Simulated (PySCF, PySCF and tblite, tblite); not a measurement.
# C8H10FN: conformers and averaged spectra

Which conformers does C8H10FN (`C=C(C#N)/C(C)=C(/C)CF`) populate, and what do their averaged NMR parameters look like?

Programs: PySCF 2.14.0 with density-fitted response routines of our own, and tblite 0.8.0. All values are computed, except where a source is named. Atoms count from 0 throughout.

## Step 1: The starting structure

20 atoms, charge 0, multiplicity 1; geometry from: MMFF94s geometry.

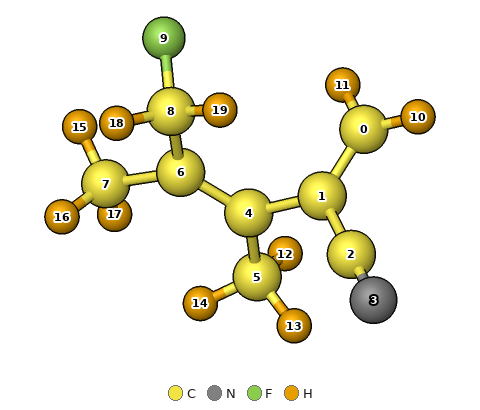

The starting geometry (carbon yellow, nitrogen grey, fluorine green, hydrogen amber), atoms numbered.

## Step 2: GFN2-xTB relaxation, conformer 1

The job: settings as JSON, then the geometry in Å.

```
{"job": {"xc": "GFN2-xTB", "basis": "xTB", "kind": "relax"}, "charge": 0, "multiplicity": 1}
C      2.088300    -0.458400    -1.148300
C      1.577100    -0.113800     0.044800
C      2.437100     0.472600     1.048600
N      3.114200     0.968500     1.836700
C      0.171600    -0.353700     0.388700
C     -0.030900    -1.473700     1.374400
C     -0.837800     0.366300    -0.177800
C     -2.295100     0.083700     0.070000
C     -0.633900     1.528800    -1.111700
F     -1.020700     1.183000    -2.369000
H      3.120100    -0.290100    -1.401900
H      1.451400    -0.911600    -1.911100
H      0.045900    -2.441000     0.883200
H      0.731800    -1.443600     2.169600
H     -0.995300    -1.414900     1.887800
H     -2.853300     0.099100    -0.870000
H     -2.728500     0.843600     0.728800
H     -2.490400    -0.909300     0.504100
H     -1.254600     2.385400    -0.793500
H      0.397900     1.889800    -1.156500
```

On the command line:

```
OMP_NUM_THREADS=1 python ens_run.py task.json out
```

This one command runs the whole study; its stages follow in the order run.

What it wrote:

```text
step      E/eV     max force
  0    -810.70294    1.674
  1    -810.75347    1.224
  2    -810.77262    0.884
  3    -810.77350    1.463
  4    -810.78846    0.273
  5    -810.79484    0.249
  6    -810.79932    0.241
  7    -810.80165    0.142
  8    -810.80384    0.110
  9    -810.80570    0.162
 10    -810.80719    0.126
 11    -810.80816    0.077
 12    -810.80901    0.107
 13    -810.81004    0.135
 14    -810.81121    0.108
 15    -810.81247    0.093
 16    -810.81368    0.075
 17    -810.81465    0.092
 18    -810.81527    0.084
 19    -810.81564    0.048
 20    -810.81591    0.038
 21    -810.81591    0.038
 22    -810.81603    0.076
 23    -810.81629    0.071
 24    -810.81644    0.033
 25    -810.81667    0.085
 26    -810.81699    0.104
 27    -810.81734    0.069
 28    -810.81759    0.037
 29    -810.81777    0.040
 30    -810.81797    0.053
 31    -810.81825    0.056
 32    -810.81859    0.054
 33    -810.81891    0.041
 34    -810.81917    0.039
 35    -810.81944    0.051
 36    -810.81983    0.058
 37    -810.82030    0.057
 38    -810.82074    0.048
 39    -810.82112    0.048
 40    -810.82154    0.064
 41    -810.82211    0.073
 42    -810.82271    0.051
 43    -810.82309    0.040
 44    -810.82331    0.037
 45    -810.82357    0.051
 46    -810.82401    0.067
 47    -810.82462    0.062
 48    -810.82526    0.052
 49    -810.82585    0.052
 50    -810.82648    0.063
 51    -810.82725    0.079
 52    -810.82813    0.074
 53    -810.82888    0.078
 54    -810.82943    0.061
 55    -810.82990    0.061
 56    -810.83041    0.059
 57    -810.83093    0.100
 58    -810.83160    0.091
 59    -810.83269    0.085
 60    -810.83369    0.101
 61    -810.83500    0.091
 62    -810.83597    0.075
 63    -810.83664    0.071
 64    -810.83710    0.058
 65    -810.83746    0.077
 66    -810.83784    0.057
 67    -810.83827    0.051
 68    -810.83877    0.047
 69    -810.83906    0.040
 70    -810.83932    0.035
 71    -810.83948    0.033
 72    -810.83964    0.034
 73    -810.83982    0.039
 74    -810.84007    0.069
 75    -810.84042    0.081
 76    -810.84086    0.065
 77    -810.84136    0.056
 78    -810.84185    0.053
 79    -810.84227    0.048
 80    -810.84265    0.058
 81    -810.84304    0.046
 82    -810.84339    0.053
 83    -810.84366    0.121
 84    -810.84394    0.062
 85    -810.84426    0.051
 86    -810.84483    0.071
 87    -810.84521    0.051
 88    -810.84564    0.042
 89    -810.84605    0.042
 90    -810.84640    0.045
 91    -810.84670    0.037
 92    -810.84690    0.034
 93    -810.84703    0.026
 94    -810.84712    0.021
 95    -810.84719    0.018
 96    -810.84724    0.015
 97    -810.84728    0.015
 98    -810.84734    0.022
 99    -810.84741    0.018
100    -810.84749    0.018
101    -810.84756    0.027
102    -810.84764    0.038
103    -810.84774    0.043
104    -810.84787    0.034
105    -810.84801    0.025
106    -810.84815    0.022
107    -810.84828    0.031
108    -810.84840    0.029
109    -810.84851    0.023
110    -810.84859    0.020
111    -810.84865    0.020
112    -810.84869    0.023
113    -810.84874    0.016
114    -810.84880    0.016
115    -810.84888    0.030
116    -810.84896    0.025
117    -810.84908    0.034
118    -810.84920    0.023
119    -810.84933    0.025
120    -810.84944    0.021
121    -810.84955    0.022
122    -810.84964    0.021
123    -810.84972    0.017
124    -810.84977    0.016
125    -810.84981    0.014
126    -810.84985    0.015
127    -810.84990    0.019
128    -810.84996    0.020
129    -810.85004    0.023
130    -810.85011    0.020
131    -810.85019    0.024
132    -810.85029    0.032
133    -810.85042    0.037
134    -810.85056    0.036
135    -810.85067    0.027
136    -810.85074    0.021
137    -810.85080    0.021
138    -810.85084    0.017
139    -810.85088    0.016
140    -810.85091    0.012
141    -810.85093    0.015
142    -810.85095    0.014
143    -810.85098    0.010
144    -810.85100    0.011
145    -810.85102    0.014
146    -810.85104    0.019
147    -810.85107    0.014
148    -810.85110    0.033
149    -810.85114    0.018
150    -810.85119    0.021
151    -810.85123    0.019
152    -810.85127    0.014
153    -810.85130    0.022
154    -810.85135    0.020
155    -810.85140    0.016
156    -810.85143    0.012
157    -810.85148    0.012
158    -810.85150    0.011
159    -810.85151    0.011
160    -810.85153    0.009
161    -810.85153    0.007
162    -810.85154    0.005
163    -810.85154    0.003
```

The energy fell by 0.149 eV, and the atoms moved 0.37 Å (root mean square).

GFN2-xTB relaxation, conformer 2:

The job: settings as JSON, then the geometry in Å.

```
{"job": {"xc": "GFN2-xTB", "basis": "xTB", "kind": "relax"}, "charge": 0, "multiplicity": 1}
C      1.965100     0.981500    -1.083600
C      1.570000     0.248300    -0.037700
C      2.456500     0.084900     1.101200
N      3.165600    -0.029500     1.991500
C      0.285500    -0.454100    -0.003900
C      0.421300    -1.954700    -0.127700
C     -0.905500     0.192700     0.075600
C     -2.233500    -0.515200     0.109700
C     -1.056200     1.686900     0.204600
F     -1.895500     1.995900     1.243700
H      2.915800     1.487700    -1.104400
H      1.321000     1.093400    -1.956900
H     -0.383800    -2.398200    -0.706700
H      1.360700    -2.235500    -0.636300
H      0.429500    -2.403200     0.871600
H     -2.831200    -0.239900    -0.762400
H     -2.802600    -0.234800     1.004400
H     -2.162200    -1.614400     0.121600
H     -0.123600     2.219700     0.395700
H     -1.502000     2.099100    -0.703200
```

What it wrote:

```text
step      E/eV     max force
  0    -810.67832    1.428
  1    -810.70650    2.049
  2    -810.72232    1.815
  3    -810.73817    0.752
  4    -810.74631    0.309
  5    -810.75279    0.261
  6    -810.75830    0.299
  7    -810.76089    0.159
  8    -810.76310    0.128
  9    -810.76490    0.156
 10    -810.76633    0.153
 11    -810.76745    0.080
 12    -810.76858    0.093
 13    -810.76987    0.145
 14    -810.77120    0.136
 15    -810.77236    0.079
 16    -810.77334    0.073
 17    -810.77421    0.106
 18    -810.77494    0.095
 19    -810.77549    0.069
 20    -810.77593    0.063
 21    -810.77633    0.066
 22    -810.77671    0.068
 23    -810.77702    0.042
 24    -810.77732    0.047
 25    -810.77769    0.077
 26    -810.77817    0.107
 27    -810.77864    0.090
 28    -810.77897    0.043
 29    -810.77921    0.032
 30    -810.77921    0.032
 31    -810.77932    0.030
 32    -810.77963    0.034
 33    -810.77969    0.087
 34    -810.77985    0.054
 35    -810.77998    0.027
 36    -810.78014    0.034
 37    -810.78028    0.033
 38    -810.78043    0.034
 39    -810.78058    0.032
 40    -810.78076    0.034
 41    -810.78098    0.039
 42    -810.78122    0.035
 43    -810.78153    0.042
 44    -810.78194    0.055
 45    -810.78240    0.061
 46    -810.78284    0.050
 47    -810.78326    0.044
 48    -810.78376    0.055
 49    -810.78444    0.077
 50    -810.78526    0.069
 51    -810.78605    0.066
 52    -810.78673    0.065
 53    -810.78745    0.084
 54    -810.78832    0.091
 55    -810.78919    0.068
 56    -810.78998    0.059
 57    -810.79080    0.077
 58    -810.79186    0.118
 59    -810.79311    0.119
 60    -810.79407    0.073
 61    -810.79442    0.097
 62    -810.79487    0.050
 63    -810.79512    0.046
 64    -810.79574    0.031
 65    -810.79602    0.034
 66    -810.79629    0.039
 67    -810.79652    0.038
 68    -810.79685    0.032
 69    -810.79718    0.032
 70    -810.79741    0.027
 71    -810.79754    0.027
 72    -810.79766    0.029
 73    -810.79783    0.032
 74    -810.79808    0.040
 75    -810.79840    0.044
 76    -810.79877    0.044
 77    -810.79914    0.045
 78    -810.79950    0.043
 79    -810.79983    0.040
 80    -810.80010    0.042
 81    -810.80032    0.038
 82    -810.80055    0.035
 83    -810.80083    0.043
 84    -810.80108    0.107
 85    -810.80138    0.061
 86    -810.80172    0.051
 87    -810.80245    0.055
 88    -810.80290    0.062
 89    -810.80359    0.052
 90    -810.80397    0.039
 91    -810.80432    0.034
 92    -810.80456    0.039
 93    -810.80477    0.035
 94    -810.80491    0.024
 95    -810.80503    0.027
 96    -810.80516    0.055
 97    -810.80531    0.106
 98    -810.80554    0.047
 99    -810.80596    0.065
100    -810.80617    0.066
101    -810.80644    0.034
102    -810.80664    0.029
103    -810.80683    0.060
104    -810.80695    0.021
105    -810.80705    0.021
106    -810.80712    0.020
107    -810.80721    0.018
108    -810.80729    0.022
109    -810.80737    0.019
110    -810.80743    0.024
111    -810.80749    0.022
112    -810.80754    0.017
113    -810.80759    0.027
114    -810.80764    0.036
115    -810.80770    0.031
116    -810.80774    0.018
117    -810.80777    0.016
118    -810.80781    0.016
119    -810.80784    0.018
120    -810.80788    0.016
121    -810.80791    0.015
122    -810.80795    0.019
123    -810.80800    0.023
124    -810.80807    0.022
125    -810.80815    0.022
126    -810.80823    0.021
127    -810.80832    0.028
128    -810.80842    0.030
129    -810.80852    0.023
130    -810.80860    0.028
131    -810.80867    0.023
132    -810.80874    0.019
133    -810.80884    0.017
134    -810.80889    0.018
135    -810.80896    0.016
136    -810.80901    0.018
137    -810.80908    0.022
138    -810.80916    0.027
139    -810.80928    0.031
140    -810.80944    0.034
141    -810.80965    0.036
142    -810.80989    0.051
143    -810.81018    0.034
144    -810.81032    0.108
145    -810.81080    0.035
146    -810.81118    0.029
147    -810.81157    0.064
148    -810.81179    0.036
149    -810.81208    0.039
150    -810.81256    0.061
151    -810.81282    0.042
152    -810.81314    0.041
153    -810.81371    0.123
154    -810.81432    0.067
155    -810.81493    0.050
156    -810.81580    0.195
157    -810.81658    0.067
158    -810.81723    0.061
159    -810.80063    0.685
160    -810.81823    0.037
161    -810.81883    0.077
162    -810.81033    0.530
163    -810.81983    0.043
164    -810.82061    0.039
165    -810.80785    0.595
166    -810.82140    0.034
167    -810.82204    0.035
168    -810.80679    0.639
169    -810.82276    0.030
170    -810.82332    0.029
171    -810.81088    0.585
172    -810.82401    0.027
173    -810.82450    0.031
174    -810.82300    0.284
175    -810.82535    0.037
176    -810.82570    0.048
177    -810.82606    0.108
178    -810.82633    0.063
179    -810.82664    0.025
180    -810.82696    0.024
181    -810.82711    0.018
182    -810.82715    0.018
183    -810.82722    0.017
184    -810.82732    0.021
185    -810.82741    0.016
186    -810.82747    0.015
187    -810.82751    0.014
188    -810.82754    0.015
189    -810.82760    0.017
190    -810.82765    0.014
191    -810.82768    0.014
192    -810.82770    0.011
193    -810.82773    0.008
194    -810.82775    0.009
195    -810.82777    0.008
196    -810.82778    0.009
197    -810.82780    0.008
198    -810.82781    0.007
199    -810.82782    0.006
200    -810.82782    0.005
201    -810.82783    0.004
```

The energy fell by 0.150 eV, and the atoms moved 0.54 Å (root mean square).

## Step 3: GFN2-xTB relaxation, conformer 3

The job: settings as JSON, then the geometry in Å.

```
{"job": {"xc": "GFN2-xTB", "basis": "xTB", "kind": "relax"}, "charge": 0, "multiplicity": 1}
C      2.432600     0.245300    -0.000500
C      1.422200    -0.596200    -0.312800
C      1.695800    -2.006100    -0.440100
N      1.905200    -3.126400    -0.594000
C      0.060300    -0.117900    -0.505600
C     -0.337500    -0.092500    -1.976000
C     -0.751000     0.280300     0.496800
C     -2.115400     0.878500     0.280700
C     -0.417500     0.178900     1.978100
F      0.609500    -0.657000     2.249900
H      3.435900    -0.106800     0.158300
H      2.245800     1.310500     0.109900
H      0.075500    -0.947300    -2.507800
H     -1.410800    -0.146300    -2.121400
H      0.035600     0.830900    -2.446800
H     -2.262900     1.751300     0.932200
H     -2.895800     0.144400     0.525300
H     -2.285600     1.216200    -0.746400
H     -0.168800     1.173300     2.379100
H     -1.278300    -0.202400     2.538000
```

What it wrote:

```text
step      E/eV     max force
  0    -810.66548    1.830
  1    -810.71609    0.894
  2    -810.73338    0.442
  3    -810.73985    0.944
  4    -810.74913    0.354
  5    -810.75331    0.143
  6    -810.75606    0.103
  7    -810.75762    0.105
  8    -810.75922    0.093
  9    -810.76020    0.069
 10    -810.76086    0.082
 11    -810.76138    0.069
 12    -810.76196    0.059
 13    -810.76257    0.063
 14    -810.76315    0.064
 15    -810.76387    0.065
 16    -810.76481    0.073
 17    -810.76583    0.075
 18    -810.76659    0.056
 19    -810.76705    0.049
 20    -810.76737    0.049
 21    -810.76766    0.048
 22    -810.76796    0.042
 23    -810.76827    0.038
 24    -810.76827    0.038
 25    -810.76844    0.034
 26    -810.76880    0.048
 27    -810.76884    0.121
 28    -810.76898    0.058
 29    -810.76921    0.080
 30    -810.76949    0.090
 31    -810.76978    0.054
 32    -810.77006    0.045
 33    -810.77030    0.039
 34    -810.77049    0.044
 35    -810.77066    0.032
 36    -810.77083    0.035
 37    -810.77103    0.038
 38    -810.77127    0.041
 39    -810.77155    0.047
 40    -810.77188    0.044
 41    -810.77226    0.055
 42    -810.77272    0.054
 43    -810.77325    0.050
 44    -810.77380    0.052
 45    -810.77432    0.056
 46    -810.77488    0.064
 47    -810.77549    0.058
 48    -810.77614    0.064
 49    -810.77677    0.057
 50    -810.77729    0.047
 51    -810.77767    0.048
 52    -810.77797    0.045
 53    -810.77825    0.041
 54    -810.77863    0.041
 55    -810.77904    0.037
 56    -810.77937    0.048
 57    -810.77955    0.050
 58    -810.77977    0.036
 59    -810.77989    0.023
 60    -810.78007    0.021
 61    -810.78021    0.022
 62    -810.78037    0.026
 63    -810.78050    0.027
 64    -810.78069    0.031
 65    -810.78094    0.028
 66    -810.78118    0.033
 67    -810.78141    0.034
 68    -810.78167    0.040
 69    -810.78192    0.037
 70    -810.78214    0.033
 71    -810.78235    0.036
 72    -810.78259    0.040
 73    -810.78291    0.039
 74    -810.78329    0.041
 75    -810.78371    0.041
 76    -810.78412    0.048
 77    -810.78455    0.055
 78    -810.78502    0.058
 79    -810.78546    0.064
 80    -810.78568    0.056
 81    -810.78611    0.033
 82    -810.78638    0.028
 83    -810.78659    0.024
 84    -810.78675    0.023
 85    -810.78689    0.024
 86    -810.78701    0.021
 87    -810.78711    0.020
 88    -810.78721    0.024
 89    -810.78733    0.030
 90    -810.78749    0.046
 91    -810.78765    0.096
 92    -810.78787    0.115
 93    -810.78805    0.060
 94    -810.78820    0.019
 95    -810.78824    0.024
 96    -810.78835    0.026
 97    -810.78843    0.023
 98    -810.78852    0.019
 99    -810.78859    0.028
100    -810.78868    0.029
101    -810.78877    0.027
102    -810.78888    0.025
103    -810.78897    0.026
104    -810.78906    0.026
105    -810.78914    0.026
106    -810.78924    0.029
107    -810.78935    0.031
108    -810.78944    0.024
109    -810.78950    0.019
110    -810.78956    0.018
111    -810.78963    0.018
112    -810.78969    0.017
113    -810.78974    0.020
114    -810.78981    0.019
115    -810.78990    0.023
116    -810.79000    0.022
117    -810.79012    0.024
118    -810.79024    0.030
119    -810.79039    0.035
120    -810.79060    0.040
121    -810.79086    0.031
122    -810.79111    0.047
123    -810.79131    0.036
124    -810.79146    0.027
125    -810.79156    0.018
126    -810.79163    0.021
127    -810.79168    0.019
128    -810.79172    0.013
129    -810.79176    0.016
130    -810.79179    0.017
131    -810.79183    0.014
132    -810.79185    0.009
133    -810.79187    0.009
134    -810.79188    0.010
135    -810.79190    0.016
136    -810.79192    0.011
137    -810.79194    0.011
138    -810.79195    0.008
139    -810.79197    0.009
140    -810.79198    0.008
141    -810.79200    0.008
142    -810.79201    0.007
143    -810.79201    0.008
144    -810.79202    0.008
145    -810.79203    0.005
146    -810.79204    0.005
147    -810.79204    0.003
```

Relaxing gained 0.127 eV and moved the atoms by 0.32 Å on average (rms).

## Step 4: Shieldings, conformer 1: WP04/pcSseg-1 in tetrahydrofuran

The job: settings as JSON, then the geometry in Å.

```
{"job": {"xc": "WP04", "basis": "pcSseg-1", "solvent": "tetrahydrofuran", "kind": "nmr", "pop": true}, "charge": 0, "multiplicity": 1}
C      2.071609    -0.116280    -1.205297
C      1.577180    -0.091083     0.035926
C      2.454020     0.134110     1.129142
N      3.159059     0.327746     2.011977
C      0.162900    -0.323109     0.388108
C     -0.065922    -1.315312     1.495016
C     -0.849164     0.305508    -0.222453
C     -2.284555     0.016848     0.104347
C     -0.642826     1.375402    -1.258101
F     -0.728953     0.850227    -2.535938
H      3.120229     0.044580    -1.394079
H      1.443321    -0.315283    -2.055944
H     -0.474062    -2.242533     1.091700
H      0.867150    -1.548701     2.002421
H     -0.770897    -0.925215     2.226561
H     -2.913625     0.246507    -0.752554
H     -2.614820     0.632080     0.942746
H     -2.429038    -1.026398     0.370690
H     -1.429095     2.134977    -1.191056
H      0.342341     1.846610    -1.186249
```

What it wrote:

```text
coarse grid: 17040 points
cycle   1  E = -475.7710847160  dE =  1.141e+00  |g| = 1.014e+00  |ddm| = 4.331e+00
cycle   2  E = -475.4470570620  dE =  3.240e-01  |g| = 1.640e+00  |ddm| = 2.029e+00
cycle   3  E = -475.9223310411  dE = -4.753e-01  |g| = 4.369e-01  |ddm| = 1.476e+00
cycle   4  E = -475.9649707379  dE = -4.264e-02  |g| = 1.045e-01  |ddm| = 3.615e-01
cycle   5  E = -475.9667774872  dE = -1.807e-03  |g| = 3.616e-02  |ddm| = 9.022e-02
cycle   6  E = -475.9670192211  dE = -2.417e-04  |g| = 8.896e-03  |ddm| = 3.160e-02
cycle   7  E = -475.9670359799  dE = -1.676e-05  |g| = 3.546e-03  |ddm| = 1.063e-02
cycle   8  E = -475.9670388611  dE = -2.881e-06  |g| = 1.069e-03  |ddm| = 3.386e-03
final grid: 165984 points
cycle   9  E = -476.0651326287  dE = -1.187e-04  |g| = 1.145e-02  |ddm| = 7.693e-02
cycle  10  E = -476.0651141001  dE =  1.853e-05  |g| = 1.515e-02  |ddm| = 2.243e-02
cycle  11  E = -476.0651624030  dE = -4.830e-05  |g| = 2.835e-03  |ddm| = 1.270e-02
cycle  12  E = -476.0651638221  dE = -1.419e-06  |g| = 9.605e-04  |ddm| = 2.465e-03
cycle  13  E = -476.0651640031  dE = -1.810e-07  |g| = 3.570e-04  |ddm| = 8.796e-04
cycle  14  E = -476.0651640258  dE = -2.273e-08  |g| = 1.253e-04  |ddm| = 3.087e-04
cycle  15  E = -476.0651640292  dE = -3.386e-09  |g| = 4.014e-05  |ddm| = 1.260e-04
cycle  16  E = -476.0651640296  dE = -3.472e-10  |g| = 9.161e-06  |ddm| = 3.324e-05
converged SCF energy = -476.0651640296

GIAO shielding tensors (ppm)
atom      isotropic    diamagn.    paramagn.     s11        s22        s33       span
  0 C       29.546     252.997    -223.450    -87.458     26.000    150.097    237.555
  1 C       48.020     259.698    -211.678    -59.653     73.968    129.743    189.396
  2 C       52.422     262.488    -210.066    -69.613    -60.188    287.067    356.680
  3 N      -32.946     343.037    -375.982   -182.631   -157.009    240.803    423.434
  4 C       29.797     262.359    -232.561    -73.147     35.137    127.402    200.549
  5 C      153.357     249.547     -96.189    142.868    147.799    169.405     26.537
  6 C       30.713     263.874    -233.161    -70.941     21.457    141.624    212.565
  7 C      153.028     250.061     -97.033    143.264    146.469    169.350     26.086
  8 C       85.652     246.309    -160.657     57.934     69.490    129.533     71.599
  9 F      399.357     479.174     -79.817    355.011    395.199    447.862     92.851
 10 H       25.593      27.991      -2.398     22.396     24.962     29.421      7.025
 11 H       25.603      33.082      -7.479     21.630     25.124     30.055      8.425
 12 H       29.773      30.696      -0.923     26.061     28.114     35.144      9.083
 13 H       29.821      31.186      -1.365     25.071     30.177     34.215      9.144
 14 H       29.916      31.601      -1.685     25.836     29.189     34.722      8.886
 15 H       29.868      29.485       0.382     25.491     29.410     34.701      9.210
 16 H       29.880      30.119      -0.239     26.408     27.572     35.659      9.251
 17 H       29.988      31.941      -1.953     25.618     30.210     34.136      8.517
 18 H       26.962      29.395      -2.432     23.999     27.112     29.776      5.777
 19 H       26.940      32.575      -5.635     24.313     27.351     29.157      4.844
```

Run time: 40 s. Hardware: 1 thread of AMD EPYC 7B13, shared host; peak memory 1.1 GiB.

This run: HOMO -8.31 eV, LUMO -3.71 eV; dipole 3.68 D.

[end of part 1 of 3]
